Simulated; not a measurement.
```sh
dft run in.yaml --threads 2 --pin off --events-out ev --progress --plain --max-ram 4352MiB
```

```yaml
crystal:
  periodic: [false, false, false]
  atoms:
    - {symbol: B, position_ang: [-1.494121, -0.621487, 1.804097]}
    - {symbol: C, position_ang: [-0.658889, -0.275480, 0.795685]}
    - {symbol: Si, position_ang: [0.373847, 0.155492, -0.451373]}
    - {symbol: H, position_ang: [0.539886, -0.616923, -1.705090]}
    - {symbol: H, position_ang: [1.239276, 1.358397, -0.443318]}
basis:
  gaussian: {orbitals: def2-TZVPP}
magnetization: {spin_polarized: true, initial_magnetization: 1}
hamiltonian: {xc: pbe, dispersion: d4}
```

Work out the structure from the coordinates.

The molecule is CH₂BSi. This geometry has C2v symmetry. It is an open-shell species. All atoms lie on one plane. Coordination: 1 C linear; 1 Si trigonal planar.

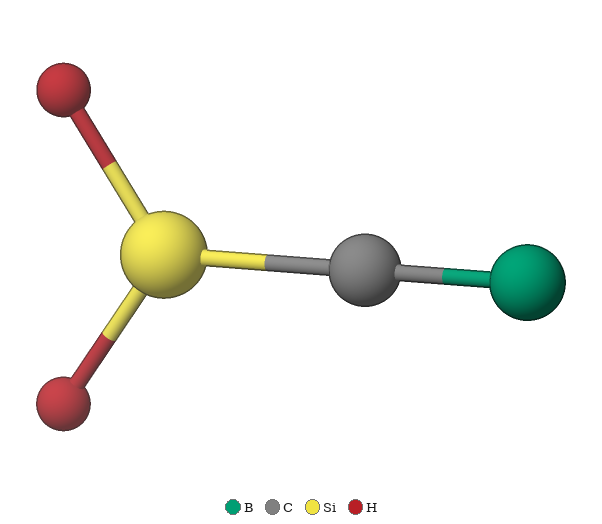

Run time: the PBE-D4/def2-TZVPP run behind this (5 atoms in its input) needed 2.1 s of wall time on 2 threads of Arm Neoverse V2. The host was shared, so the time is rough. The program was a development build.
